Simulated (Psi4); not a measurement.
Excited-state calculation, with input and output: CH6NPSi

CH6NPSi, SMILES C1NP[SiH2]1, computed with CIS/aug-cc-pVDZ, RHF (Psi4 1.11).

The geometry comes from this level: PBE0-D4/def2-TZVP.

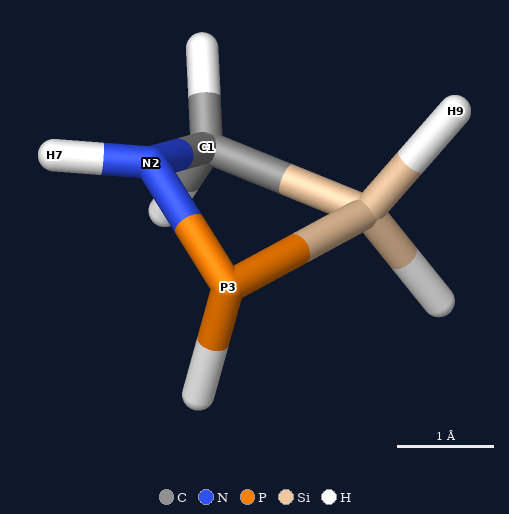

Fig. 1: The structure as given in the input (stick view, seen at a tilt; atoms are numbered from 1 in the order of the input).

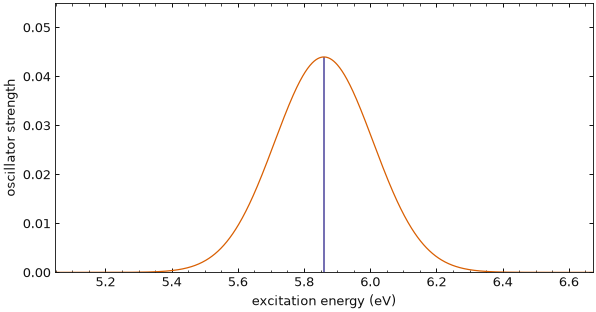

Fig. 2: Computed excitations as sticks (degenerate states added up, dark ones marked on the axis), with a Gaussian envelope of 0.35 eV full width at half maximum, scaled to the tallest. Of the 1 states the lowest lies at 5.86 eV (f = 0.044); the strongest line is at 5.86 eV, or 212 nm (f = 0.044).

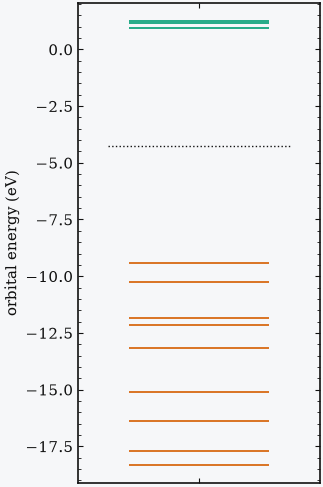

Fig. 3: Orbital energies near the frontier (SCF reference); the dotted line parts filled from empty levels, and levels within 0.02 eV of each other stand side by side. Highest filled −9.40 eV, lowest empty 0.93 eV, 10.33 eV apart.

The input and output of the run follow.

The input (job.py):
```python
import psi4

psi4.set_memory(1600000000)
psi4.set_num_threads(1)
psi4.set_output_file('psi4.out', False)

mol = psi4.geometry("""
0 1
C     -0.518900     0.753700    -0.280300
N      0.388700     0.867200     0.865200
P      0.973900    -0.716000     1.275900
Si     0.382300    -0.797300    -0.907400
H     -0.525900     1.647300    -0.910700
H     -1.554200     0.512400     0.003600
H      0.126500     1.500500     1.609100
H     -0.253100    -1.393600     1.631500
H      1.493100    -0.499900    -1.848100
H     -0.429200    -1.925500    -1.435800
symmetry c1
""")

options = {'basis': 'aug-cc-pVDZ', 'reference': 'rhf', 'puream': True, 'scf_type': 'df', 'save_jk': True}
psi4.set_options(options)

from psi4.driver.procrouting.response.scf_response import tdscf_excitations
result, w = psi4.energy('hf', molecule=mol, return_wfn=True)
states = tdscf_excitations(w, states=1, tda=True)
for k, s in enumerate(states, 1):
    print(f"root {k}: {s['EXCITATION ENERGY'] * 27.211386:.4f} eV  f = {s['OSCILLATOR STRENGTH (LEN)']:.4f}  {s['SYMMETRY']}")
print(f'hf energy: {result:.10f} Eh')
```

Command:
```bash
python job.py
```

The program's output:
```
Psi4 1.11 release

   => Loading Basis Set <=

    Name: AUG-CC-PVDZ
    Role: ORBITAL
    Keyword: BASIS

         ---------------------------------------------------------
                                   SCF
                              RHF Reference
                        1 Threads,   1525 MiB Core
         ---------------------------------------------------------

  ==> Geometry <==

    Molecular point group: c1
    Full point group: C1

    Geometry (in Angstrom), charge = 0, multiplicity = 1:

       Center              X                  Y                   Z               Mass
    ------------   -----------------  -----------------  -----------------  -----------------
         C           -0.946648059054     1.011449563180    -0.521256162388    12.000000000000
         N           -0.039048059054     1.124949563180     0.624243837612    14.003074004430
         P            0.546151940946    -0.458250436820     1.034943837612    30.973761998420
         SI          -0.045448059054    -0.539550436820    -1.148356162388    27.976926534650
         H           -0.953648059054     1.905049563180    -1.151656162388     1.007825032230
         H           -1.981948059054     0.770149563180    -0.237356162388     1.007825032230
         H           -0.301248059054     1.758249563180     1.368143837612     1.007825032230
         H           -0.680848059054    -1.135850436820     1.390543837612     1.007825032230
         H            1.065351940946    -0.242150436820    -2.089056162388     1.007825032230
         H           -0.856948059054    -1.667750436820    -1.676756162388     1.007825032230

  Running in c1 symmetry.

  Rotational constants: A =      0.22311  B =      0.15615  C =      0.10148 [cm^-1]
  Rotational constants: A =   6688.62330  B =   4681.19162  C =   3042.30673 [MHz]
  Nuclear repulsion =  222.369200712179634

  Charge       = 0
  Multiplicity = 1
  Electrons    = 48
  Nalpha       = 24
  Nbeta        = 24

  ==> Algorithm <==

  SCF Algorithm Type is DF.
  DIIS enabled.
  MOM disabled.
  Fractional occupation disabled.
  Guess Type is SAD.
  Energy threshold   = 1.00e-06
  Density threshold  = 1.00e-06
  Integral threshold = 1.00e-12

  ==> Primary Basis <==

  Basis Set: AUG-CC-PVDZ
    Blend: AUG-CC-PVDZ
    Number of shells: 70
    Number of basis functions: 154
    Number of Cartesian functions: 162
    Spherical Harmonics?: true
    Max angular momentum: 2

   => Loading Basis Set <=

    Name: (AUG-CC-PVDZ AUX)
    Role: JKFIT
    Keyword: DF_BASIS_SCF

  ==> Integral Setup <==

  DFHelper Memory: AOs need 0.116 GiB; user supplied 1.118 GiB.
  SCF_SUBTYPE=INCORE selected. In-core MEM_DF algorithm will be used.
  Using in-core AOs.

  ==> MemDFJK: Density-Fitted J/K Matrices <==

    J tasked:                   Yes
    K tasked:                   Yes
    wK tasked:                   No
    Memory [MiB]:              1144
    Algorithm:                 Core
    Schwarz Cutoff:           1E-12
    Mask sparsity (%):       0.0084
    Fitting Condition:        1E-10

   => Auxiliary Basis Set <=

  Basis Set: (AUG-CC-PVDZ AUX)
    Blend: AUG-CC-PVDZ-JKFIT
    Number of shells: 208
    Number of basis functions: 620
    Number of Cartesian functions: 712
    Spherical Harmonics?: true
    Max angular momentum: 3

  Minimum eigenvalue in the overlap matrix is 1.8547551441E-04.
  Reciprocal condition number of the overlap matrix is 1.5011915071E-05.
    Using symmetric orthogonalization.

  ==> Pre-Iterations <==

  SCF Guess: Superposition of Atomic Densities via on-the-fly atomic UHF (no occupation information).

   -------------------------
    Irrep   Nso     Nmo
   -------------------------
     A        154     154
   -------------------------
    Total     154     154
   -------------------------

  ==> Iterations <==

                           Total Energy        Delta E     RMS |[F,P]|

   @DF-RHF iter SAD:  -725.21111769969787   -7.25211e+02   0.00000e+00
   @DF-RHF iter   1:  -725.31639619741441   -1.05278e-01   3.07535e-03 ADIIS/DIIS
   @DF-RHF iter   2:  -725.41372474204138   -9.73285e-02   1.91158e-03 ADIIS/DIIS
   @DF-RHF iter   3:  -725.45749249667142   -4.37678e-02   3.37057e-04 ADIIS/DIIS
   @DF-RHF iter   4:  -725.45994838137983   -2.45588e-03   9.28218e-05 DIIS
   @DF-RHF iter   5:  -725.46010958190766   -1.61201e-04   2.28303e-05 DIIS
   @DF-RHF iter   6:  -725.46012879130171   -1.92094e-05   6.50092e-06 DIIS
   @DF-RHF iter   7:  -725.46013074347638   -1.95217e-06   2.05055e-06 DIIS
   @DF-RHF iter   8:  -725.46013094869215   -2.05216e-07   6.00929e-07 DIIS
  Energy and wave function converged.

  ==> Post-Iterations <==

    Orbital Energies [Eh]
    ---------------------

    Doubly Occupied:

       1A    -79.957514     2A    -68.792629     3A    -15.564522
       4A    -11.254744     5A     -7.495483     6A     -6.140322
       7A     -5.389489     8A     -5.388333     9A     -5.387765
      10A     -4.246403    11A     -4.245738    12A     -4.245570
      13A     -1.197021    14A     -0.900151    15A     -0.829691
      16A     -0.672909    17A     -0.650775    18A     -0.601452
      19A     -0.555497    20A     -0.483593    21A     -0.446044
      22A     -0.435769    23A     -0.376513    24A     -0.345624

    Virtual:

      25A      0.034124    26A      0.042612    27A      0.045378
      28A      0.051655    29A      0.067067    30A      0.075327
      31A      0.079024    32A      0.082533    33A      0.098746
      34A      0.105434    35A      0.116785    36A      0.125705
      37A      0.135418    38A      0.143584    39A      0.155878
      40A      0.159261    41A      0.168228    42A      0.175442
      43A      0.190717    44A      0.198757    45A      0.209511
      46A      0.210966    47A      0.222765    48A      0.232027
      49A      0.236706    50A      0.261180    51A      0.284363
      52A      0.296108    53A      0.319864    54A      0.344703
      55A      0.351419    56A      0.359387    57A      0.366907
      58A      0.374398    59A      0.391720    60A      0.405849
      61A      0.414189    62A      0.427165    63A      0.437780
      64A      0.442457    65A      0.457081    66A      0.465479
      67A      0.474157    68A      0.479283    69A      0.500864
      70A      0.510324    71A      0.519502    72A      0.532494
      73A      0.538773    74A      0.554297    75A      0.562590
      76A      0.568584    77A      0.592101    78A      0.603485
      79A      0.614882    80A      0.615869    81A      0.622208
      82A      0.639604    83A      0.647057    84A      0.660532
      85A      0.683337    86A      0.714847    87A      0.722355
      88A      0.745149    89A      0.755537    90A      0.784597
      91A      0.811457    92A      0.815559    93A      0.841449
      94A      0.856670    95A      0.879537    96A      0.888128
      97A      0.925997    98A      0.934001    99A      0.966541
     100A      0.971139   101A      0.990594   102A      0.999859
     103A      1.032758   104A      1.052410   105A      1.066632
     106A      1.098097   107A      1.124636   108A      1.177393
     109A      1.197475   110A      1.208477   111A      1.225806
     112A      1.269947   113A      1.278980   114A      1.327390
     115A      1.367817   116A      1.373280   117A      1.438687
     118A      1.530648   119A      1.557294   120A      1.627019
     121A      1.690852   122A      1.765503   123A      1.791274
     124A      1.869681   125A      1.909279   126A      1.945478
     127A      1.954331   128A      1.977279   129A      1.986774
     130A      2.015068   131A      2.049738   132A      2.113660
     133A      2.133690   134A      2.157865   135A      2.189969
     136A      2.233975   137A      2.269808   138A      2.286072
     139A      2.316861   140A      2.326853   141A      2.386988
     142A      2.401690   143A      2.457450   144A      2.494390
     145A      2.533316   146A      2.621386   147A      2.696134
     148A      2.813576   149A      2.853964   150A      2.888891
     151A      2.930936   152A      3.073551   153A      3.140650
     154A      3.498063

    Final Occupation by Irrep:
              A
    DOCC [    24 ]
    NA   [    24 ]
    NB   [    24 ]

  @DF-RHF Final Energy:  -725.46013094869215

   => Energetics <=

    Nuclear Repulsion Energy =            222.3692007121796337
    One-Electron Energy =               -1444.4515683970878399
    Two-Electron Energy =                 496.6222367362159957
    Total Energy =                       -725.4601309486921537

Computation Completed

Properties will be evaluated at   0.000000,   0.000000,   0.000000 [a0]

Properties computed using the SCF density matrix

 Multipole Moments:

 ------------------------------------------------------------------------------------
     Multipole            Electronic (a.u.)      Nuclear  (a.u.)        Total (a.u.)
 ------------------------------------------------------------------------------------

 L = 1.  Multiply by 2.5417464519 to convert [e a0] to [Debye]
 Dipole X            :          3.3255328           -3.9807210           -0.6551882
 Dipole Y            :         -1.5608891            1.7075169            0.1466278
 Dipole Z            :          2.9805806           -3.2253766           -0.2447960
 Magnitude           :                                                    0.7146303

 ------------------------------------------------------------------------------------

	total time  =          3 seconds =       0.05 minutes

******************************************************************************************
**********                               WARNING                                **********
**********       The names of excited state variables changed between 1.5       **********
**********     and 1.6. For a quick solution, remove the symmetry specifier     **********
**********   from the variable name. For full details, see 'Notes on Psivars'   **********
**********                        in the documentation.                         **********
******************************************************************************************

         ---------------------------------------------------------
                         TDSCF excitation energies
         ---------------------------------------------------------

  ==> Options <==

     Residual threshold  : 1.0000e-04
     Initial guess       : denominators
     Reference           : RHF
     Solver type         : TDA (Davidson)

  ==> Requested Excitations <==

      1 singlet states with A symmetry

  ==> Seeking the lowest 1 singlet states with A symmetry

                         Generalized Davidson Solver

  ==> Options <==

    Max number of iterations        = 60
    Eigenvector tolerance           = 1.0000e-04
    Max number of expansion vectors = 200

  => Iterations <=
                           Max[D[value]]     Max[|R|]   # vectors
  DavidsonSolver iter   1:   2.60071e-01  4.61597e-02      4
  DavidsonSolver iter   2:   2.43636e-02  3.41836e-02      5
  DavidsonSolver iter   3:   9.61856e-03  4.09915e-02      6
  DavidsonSolver iter   4:   6.76900e-03  3.89823e-02      7
  DavidsonSolver iter   5:   3.14981e-03  1.83501e-02      8
  DavidsonSolver iter   6:   7.04403e-04  7.31912e-03      9
  DavidsonSolver iter   7:   9.01611e-05  2.76285e-03     10
  DavidsonSolver iter   8:   1.45956e-05  1.26676e-03     11
  DavidsonSolver iter   9:   3.93783e-06  8.06858e-04     12
  DavidsonSolver iter  10:   1.66705e-06  5.64237e-04     13
  DavidsonSolver iter  11:   8.48682e-07  3.68941e-04     14
  DavidsonSolver iter  12:   2.49656e-07  1.58870e-04     15
  DavidsonSolver iter  13:   4.68408e-08  8.34137e-05     16      Converged

******************************************************************************************
**********                               WARNING                                **********
**********  Length-gauge rotatory strengths are **NOT** gauge-origin invariant  **********
******************************************************************************************

                                    Excitation Energy         Total Energy        Oscillator Strength             Rotatory Strength
     #   Sym: GS->ES (Trans)        au              eV              au          au (length)    au (velocity)    au (length)    au (velocity)
    ---- -------------------- --------------- --------------- --------------- --------------- --------------- --------------- ---------------
     1        A->A (1 A)       0.21535         5.86008        -725.24478       0.0440          0.0044          0.1515          0.1053

Contributing excitations
Only contributions with abs(coeff) > 1.00e-01 will be printed:

Excited State    1 (1 A):   0.21535 au   211.57 nm f = 0.0440
  Sums of squares: Xssq =  1.000000e+00
     24a  ->  25a    -0.150078 ( 2.252%)
     24a  ->  26a    -0.566624 (32.106%)
     24a  ->  29a     0.230452 ( 5.311%)
     24a  ->  30a     0.155268 ( 2.411%)
     24a  ->  31a    -0.185806 ( 3.452%)
     24a  ->  33a    -0.399322 (15.946%)
     24a  ->  34a     0.365730 (13.376%)
     24a  ->  37a     0.133389 ( 1.779%)
     24a  ->  39a     0.115888 ( 1.343%)
     24a  ->  41a     0.158018 ( 2.497%)
     24a  ->  42a     0.165792 ( 2.749%)
     24a  ->  43a    -0.189414 ( 3.588%)
     24a  ->  45a    -0.107434 ( 1.154%)
     24a  ->  49a    -0.165118 ( 2.726%)

******************************************************************************************
**********                               WARNING                                **********
**********       The names of excited state variables changed between 1.5       **********
**********     and 1.6. For a quick solution, remove the symmetry specifier     **********
**********   from the variable name. For full details, see 'Notes on Psivars'   **********
**********                        in the documentation.                         **********
******************************************************************************************
```

Standard output:
```
root 1: 5.8601 eV  f = 0.0440  A
hf energy: -725.4601309487 Eh
```

Results in brief:

```tsv
quantity	value
outcome	converged
total energy	−725.460131 hartree
basis functions	154
HOMO of the SCF reference	−9.40 eV
LUMO of the SCF reference	0.93 eV
lowest excitation	5.86 eV
hardware	1 thread of Intel Xeon @ 2.50GHz (Skylake/Cascade Lake), 16 GiB of memory available, shared host
wall time	6.6 s
peak memory	0.37 GiB
```
